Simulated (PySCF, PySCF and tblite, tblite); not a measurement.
# Ge(vinyl)Me3 (C₅H₁₂Ge): a path driven as rotation about a bond, and NMR exchange, part 2 of 2

PySCF and tblite. Atoms count from 0. The steps go on from the part before.

## (9) Shieldings, saddle of leg 2: CAM-B3LYP/pcSseg-1

The job: settings as JSON, then the geometry in Å.

```
{"job": {"kind": "nmr", "xc": "CAM-B3LYP", "basis": "pcSseg-1", "pop": false}, "charge": 0, "multiplicity": 1}
Ge    -0.044306     0.120375    -0.261872
C      0.034935     0.544439     1.663850
C      0.280442    -0.343550     2.611705
H     -0.135680     1.575317     1.948215
H      0.456703    -1.382164     2.378130
H      0.318426    -0.085214     3.660280
C      1.698420    -0.622991    -0.863744
H      1.660261    -0.875676    -1.919402
H      1.946359    -1.522171    -0.307845
H      2.497058     0.097308    -0.714353
C     -0.442472     1.795500    -1.252307
H     -0.495044     1.606722    -2.320710
H      0.329172     2.540454    -1.079635
H     -1.393775     2.215062    -0.937357
C     -1.471246    -1.221404    -0.601563
H     -2.441784    -0.835738    -0.304305
H     -1.284213    -2.132883    -0.041812
H     -1.513259    -1.473386    -1.657277
```

The program printed:

```text
coarse grid: 62984 points
cycle   1  E = -2274.4263795274  dE = -3.932e-01  |g| = 9.417e-01  |ddm| = 3.674e+00
cycle   2  E = -2274.4339979201  dE = -7.618e-03  |g| = 8.788e-01  |ddm| = 8.431e-01
cycle   3  E = -2274.5124660677  dE = -7.847e-02  |g| = 6.738e-02  |ddm| = 4.657e-01
cycle   4  E = -2274.5128145755  dE = -3.485e-04  |g| = 2.105e-02  |ddm| = 5.004e-02
cycle   5  E = -2274.5129117042  dE = -9.713e-05  |g| = 2.894e-03  |ddm| = 1.720e-02
cycle   6  E = -2274.5129140349  dE = -2.331e-06  |g| = 1.201e-03  |ddm| = 4.785e-03
final grid: 133544 points
cycle   7  E = -2274.5128832964  dE =  1.377e-07  |g| = 1.482e-03  |ddm| = 1.953e-03
cycle   8  E = -2274.5128829574  dE =  3.390e-07  |g| = 1.897e-03  |ddm| = 2.160e-03
cycle   9  E = -2274.5128838142  dE = -8.568e-07  |g| = 8.303e-05  |ddm| = 1.220e-03
cycle  10  E = -2274.5128838159  dE = -1.733e-09  |g| = 1.368e-05  |ddm| = 8.025e-05
cycle  11  E = -2274.5128838159  dE = -1.819e-11  |g| = 4.072e-06  |ddm| = 1.516e-05
converged SCF energy = -2274.5128838159

GIAO shielding tensors (ppm)
atom      isotropic    diamagn.    paramagn.     s11        s22        s33       span
  0 Ge    1341.772    2756.392   -1414.620   1306.691   1343.669   1374.955     68.263
  1 C       31.687     260.190    -228.503    -93.724     24.507    164.278    258.002
  2 C       43.691     254.478    -210.787    -87.342     54.596    163.818    251.160
  3 H       25.176      32.730      -7.554     22.357     23.912     29.259      6.902
  4 H       25.900      33.589      -7.689     21.421     24.461     31.818     10.397
  5 H       25.372      28.947      -3.575     22.130     24.388     29.598      7.468
  6 C      184.865     250.657     -65.792    177.542    183.997    193.055     15.513
  7 H       31.669      30.987       0.682     26.773     28.848     39.384     12.611
  8 H       31.452      31.757      -0.304     26.423     28.910     39.024     12.602
  9 H       31.562      31.068       0.494     26.643     28.495     39.549     12.906
 10 C      186.319     250.068     -63.749    181.697    183.473    193.788     12.091
 11 H       31.597      30.576       1.021     26.550     28.969     39.273     12.723
 12 H       31.477      30.840       0.637     26.571     28.367     39.493     12.922
 13 H       31.477      30.839       0.638     26.571     28.367     39.493     12.922
 14 C      184.862     250.656     -65.795    177.537    183.997    193.051     15.514
 15 H       31.562      31.068       0.494     26.644     28.493     39.549     12.905
 16 H       31.450      31.756      -0.305     26.422     28.908     39.022     12.600
 17 H       31.668      30.985       0.682     26.772     28.848     39.383     12.611
```

Wall time 42 s (1 thread of Arm Neoverse V2, shared host); peak memory 1.1 GiB.

This run: HOMO -8.85 eV, LUMO 1.13 eV; dipole 0.11 D.

The fields below are evaluated on a grid from the run's orbitals.

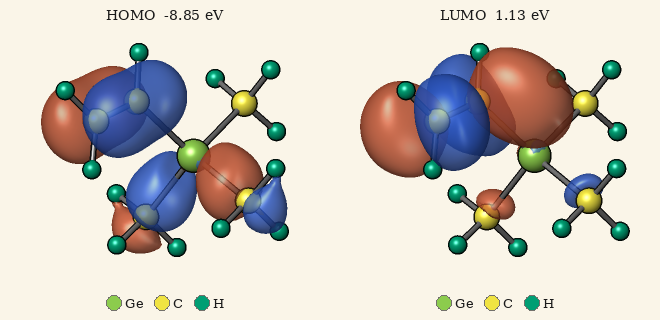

Frontier orbitals at CAM-B3LYP/pcSseg-1; each surface holds 70 % of the orbital's density, blue and red mark the sign.

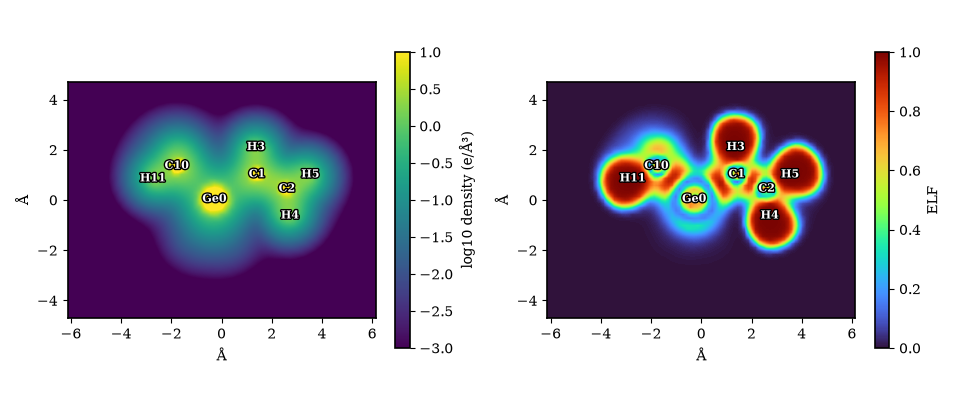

Density (left) and ELF (right) in a plane through or near 8 of the atoms.

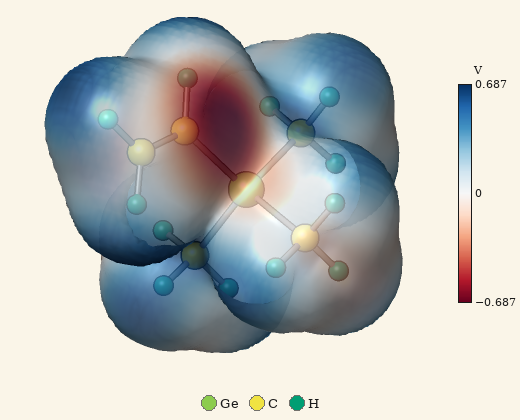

Electrostatic potential on the surface of density 0.002 e/bohr³; red is low, blue high. It runs from -0.65 V near C2 to 0.69 V near H4.

## (10) Single-point energy, saddle of leg 1: CAM-B3LYP/pcSseg-1

The job: settings as JSON, then the geometry in Å.

```
{"job": {"kind": "sp", "xc": "CAM-B3LYP", "basis": "pcSseg-1", "pop": false}, "charge": 0, "multiplicity": 1}
Ge     0.129342    -0.047735    -0.256959
C      0.494675     0.102560     1.676550
C     -0.428251     0.344372     2.591446
H      1.522191    -0.023328     1.994540
H     -1.465155     0.477114     2.323811
H     -0.201762     0.422096     3.645179
C      1.844048    -0.421690    -1.187273
H      1.688053    -0.512337    -2.258411
H      2.283702    -1.349196    -0.831404
H      2.559310     0.378228    -1.017746
C     -0.649841     1.651694    -0.932826
H     -0.870536     1.573954    -1.993471
H      0.040760     2.476961    -0.787988
H     -1.571983     1.887402    -0.410216
C     -1.157196    -1.526160    -0.590070
H     -2.089376    -1.352306    -0.061074
H     -0.749901    -2.474787    -0.253629
H     -1.378079    -1.606841    -1.650458
```

The program printed:

```text
coarse grid: 62984 points
cycle   1  E = -2274.4263868122  dE = -3.932e-01  |g| = 9.417e-01  |ddm| = 3.674e+00
cycle   2  E = -2274.4340052955  dE = -7.618e-03  |g| = 8.788e-01  |ddm| = 8.431e-01
cycle   3  E = -2274.5124723016  dE = -7.847e-02  |g| = 6.738e-02  |ddm| = 4.657e-01
cycle   4  E = -2274.5128208143  dE = -3.485e-04  |g| = 2.105e-02  |ddm| = 5.005e-02
cycle   5  E = -2274.5129179416  dE = -9.713e-05  |g| = 2.895e-03  |ddm| = 1.720e-02
cycle   6  E = -2274.5129202725  dE = -2.331e-06  |g| = 1.202e-03  |ddm| = 4.785e-03
final grid: 133544 points
cycle   7  E = -2274.5128841948  dE =  1.320e-07  |g| = 1.476e-03  |ddm| = 2.034e-03
cycle   8  E = -2274.5128838591  dE =  3.357e-07  |g| = 1.888e-03  |ddm| = 2.136e-03
cycle   9  E = -2274.5128847079  dE = -8.488e-07  |g| = 8.288e-05  |ddm| = 1.215e-03
cycle  10  E = -2274.5128847096  dE = -1.730e-09  |g| = 1.373e-05  |ddm| = 7.978e-05
cycle  11  E = -2274.5128847096  dE = -2.501e-11  |g| = 4.223e-06  |ddm| = 1.533e-05
converged SCF energy = -2274.5128847096
```

Run time: 15 s. Hardware: 1 thread of Arm Neoverse V2, shared host; peak memory 0.81 GiB.

This run: HOMO -8.85 eV, LUMO 1.13 eV; dipole 0.11 D.

Single-point energy, minimum 1: CAM-B3LYP/pcSseg-1:

The job: settings as JSON, then the geometry in Å.

```
{"job": {"kind": "sp", "xc": "CAM-B3LYP", "basis": "pcSseg-1", "pop": false}, "charge": 0, "multiplicity": 1}
Ge     0.061637     0.075546    -0.264493
C      0.360456     0.437872     1.648285
C     -0.260139    -0.171877     2.643247
H      1.096826     1.197319     1.882942
H     -1.000296    -0.934909     2.460792
H     -0.064238     0.056039     3.681294
C      1.780276    -0.503900    -1.079977
H      1.658274    -0.676063    -2.145458
H      2.131946    -1.424860    -0.624493
H      2.547250     0.253327    -0.945544
C     -0.539183     1.749160    -1.155040
H     -0.668443     1.587408    -2.221312
H      0.188752     2.543746    -1.019380
H     -1.486949     2.085502    -0.745418
C     -1.309417    -1.341772    -0.496387
H     -2.255217    -1.043364    -0.053769
H     -0.991686    -2.269587    -0.029794
H     -1.477944    -1.535621    -1.551771
```

The program printed:

```text
coarse grid: 62984 points
cycle   1  E = -2274.4281458410  dE = -3.911e-01  |g| = 9.409e-01  |ddm| = 3.673e+00
cycle   2  E = -2274.4358417436  dE = -7.696e-03  |g| = 8.776e-01  |ddm| = 8.383e-01
cycle   3  E = -2274.5139788834  dE = -7.814e-02  |g| = 6.736e-02  |ddm| = 4.618e-01
cycle   4  E = -2274.5143279543  dE = -3.491e-04  |g| = 2.099e-02  |ddm| = 4.978e-02
cycle   5  E = -2274.5144243966  dE = -9.644e-05  |g| = 2.880e-03  |ddm| = 1.724e-02
cycle   6  E = -2274.5144267166  dE = -2.320e-06  |g| = 1.153e-03  |ddm| = 4.721e-03
final grid: 133544 points
cycle   7  E = -2274.5144190103  dE =  1.186e-07  |g| = 1.420e-03  |ddm| = 1.941e-03
cycle   8  E = -2274.5144187086  dE =  3.017e-07  |g| = 1.809e-03  |ddm| = 2.058e-03
cycle   9  E = -2274.5144194857  dE = -7.771e-07  |g| = 8.202e-05  |ddm| = 1.164e-03
cycle  10  E = -2274.5144194874  dE = -1.698e-09  |g| = 1.356e-05  |ddm| = 7.983e-05
cycle  11  E = -2274.5144194874  dE = -3.138e-11  |g| = 3.545e-06  |ddm| = 1.272e-05
converged SCF energy = -2274.5144194874
```

It took 16 s on 1 thread of Arm Neoverse V2, shared host; peak memory 0.81 GiB.

In short: HOMO -8.87 eV, LUMO 1.24 eV; dipole 0.14 D.

## (11) Kinetics and line shapes

The job: settings as JSON, then the geometry in Å.

```
{"job": {"charge": 0, "mult": 1, "kind": "path", "smiles": "C=[CH][Ge]([CH3])([CH3])[CH3]", "motion": "rotation", "what": "turn of a flat ligand about its bond to the metal", "atoms": [0, 1], "drives": [{"terms": [["t", [10, 0, 1, 2], 0.16666666666666666], ["t", [10, 0, 1, 3], 0.16666666666666666], ["t", [6, 0, 1, 2], 0.16666666666666666], ["t", [6, 0, 1, 3], 0.16666666666666666], ["t", [14, 0, 1, 2], 0.16666666666666666], ["t", [14, 0, 1, 3], 0.16666666666666666]], "by": 180, "n": 12}], "study": "path", "level": {"kind": "nmr", "xc": "CAM-B3LYP", "basis": "pcSseg-1"}, "fields": [200, 360, 600], "first": 0, "seed": 806}, "charge": 0, "multiplicity": 1}
Ge     0.028958    -0.136605    -0.241405
C      0.264455    -0.172716     1.713806
C     -0.099248     0.791400     2.541521
H      0.730263    -1.061022     2.123918
H     -0.566683     1.694606     2.182176
H      0.048695     0.730422     3.610286
C      1.810774    -0.303931    -1.108018
H      1.709089    -0.306440    -2.189463
H      2.300481    -1.227164    -0.812208
H      2.454818     0.524807    -0.829380
C     -0.836950     1.557936    -0.808242
H     -0.971164     1.571444    -1.886094
H     -0.228850     2.415061    -0.534053
H     -1.813250     1.669857    -0.345897
C     -1.091729    -1.688256    -0.780826
H     -2.082320    -1.621361    -0.341007
H     -0.640732    -2.621636    -0.456537
H     -1.200776    -1.723248    -1.860942
```

The program printed:

```text
stationary points (kcal/mol above the start)
  n  kind          group   xTB      DFT    lowest mode
  0  minimum      Cs       0.00     0.00      46.9
  1  saddle       Cs       0.42     0.95     -32.4
  2  intermediate Cs      -0.00    -0.00      45.9
  3  saddle       Cs       0.42     0.95     -33.8
  4  minimum      Cs       0.00     0.00      46.8

GFN2-xTB energies: T/K, barrier G, reaction G (kcal/mol), k forward, k back (1/s)
 150.00     0.45    -0.01   7.03e+11   6.84e+11
 200.00     0.54    -0.01   1.06e+12   1.04e+12
 250.00     0.66    -0.01   1.39e+12   1.36e+12
 298.15     0.78    -0.01   1.68e+12   1.65e+12
 350.00     0.92    -0.01   1.96e+12   1.92e+12
 400.00     1.06    -0.01    2.2e+12   2.17e+12
 500.00     1.37    -0.01   2.63e+12   2.59e+12

CAM-B3LYP/pcSseg-1 + D3(BJ) energies: T/K, barrier G, reaction G (kcal/mol), k forward, k back (1/s)
 150.00     0.98    -0.01   1.16e+11   1.13e+11
 200.00     1.08    -0.01   2.76e+11   2.69e+11
 250.00     1.19    -0.01   4.73e+11   4.62e+11
 298.15     1.31    -0.01   6.79e+11   6.65e+11
 350.00     1.45    -0.01   9.05e+11   8.88e+11
 400.00     1.60    -0.01   1.12e+12    1.1e+12
 500.00     1.91    -0.01   1.53e+12   1.51e+12
```

Barriers by level (kcal/mol; entropies in cal/(mol K)). Zero-point and thermal terms come from xTB in every row. ΔG‡ leaves symmetry out; the rate counts equivalent paths (a factor of 2) and all 2 saddles; effective ΔG‡, where given, is the barrier that would give that rate by Eyring's equation alone:

```csv
level,ΔE‡,with zero-point,ΔH‡,ΔS‡,ΔG‡ (298 K),ΔE of reaction,k at 298 K (1/s),effective ΔG‡
GFN2-xTB,0.42,0.28,-0.20,-3.3,0.78,0.00,1.7e+12,0.77
CAM-B3LYP/pcSseg-1 + D3(BJ),0.95,0.82,0.34,-3.3,1.31,0.00,6.8e+11,1.31
```

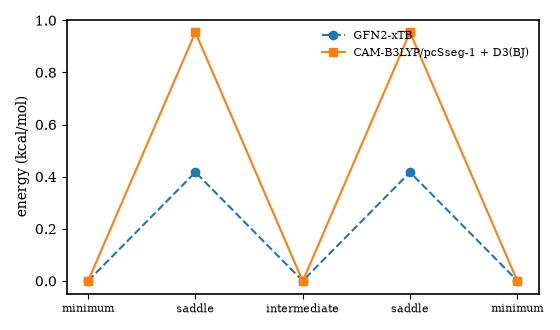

The xTB stationary points, at both levels.

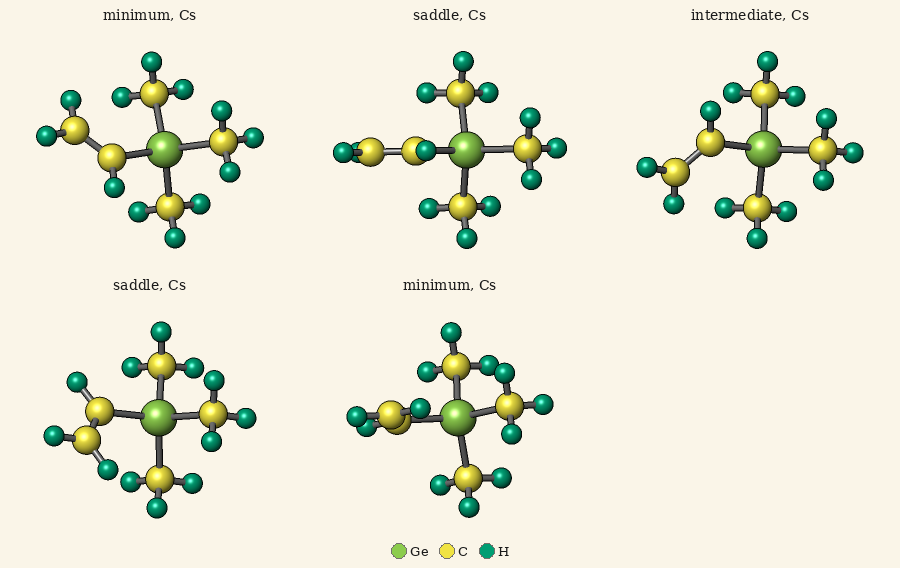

The stationary points in order.

Sites that the driver pairs across this motion, and where their lines would merge (no couplings; faster rotations or exchange between molecules can average them sooner):

| nucleus | sites: shielding (ppm) | proton frequency (MHz) | spread (Hz) | coalescence (K) | lines at 298 K |
| --- | --- | --- | --- | --- | --- |
| $^{13}$C | C6, C14: 185.2; C10: 189.2 | 200 | 202 | below 40 | 1 |
| $^{13}$C | C6, C14: 185.2; C10: 189.2 | 360 | 364 | below 40 | 1 |
| $^{13}$C | C6, C14: 185.2; C10: 189.2 | 600 | 606 | below 40 | 1 |
| $^{1}$H | H7, H8, H9 and 3 more: 31.57; H11, H12, H13: 31.50 | 200 | 14 | below 40 | 1 |
| $^{1}$H | H7, H8, H9 and 3 more: 31.57; H11, H12, H13: 31.50 | 360 | 26 | below 40 | 1 |
| $^{1}$H | H7, H8, H9 and 3 more: 31.57; H11, H12, H13: 31.50 | 600 | 43 | below 40 | 1 |

## (12) Outcome

What follows sums up all 2 parts.

| quantity | value |
| --- | --- |
| barrier (CAM-B3LYP/pcSseg-1 + D3(BJ)) | ΔE‡ 0.9, ΔG‡(298 K) 1.3 kcal/mol |
| barrier (GFN2-xTB) | ΔE‡ 0.4 kcal/mol |
| rate at 298 K | 6.8e+11 s⁻¹ |
| end of the path | the start, renumbered or mirrored |

The barrier is 0.9 kcal/mol at the DFT level (xTB: 0.4); with thermal terms and the count of paths the DFT value gives a rate of 6.8e+11 s⁻¹ at 298 K. An error of 1.4 kcal/mol changes that rate tenfold.
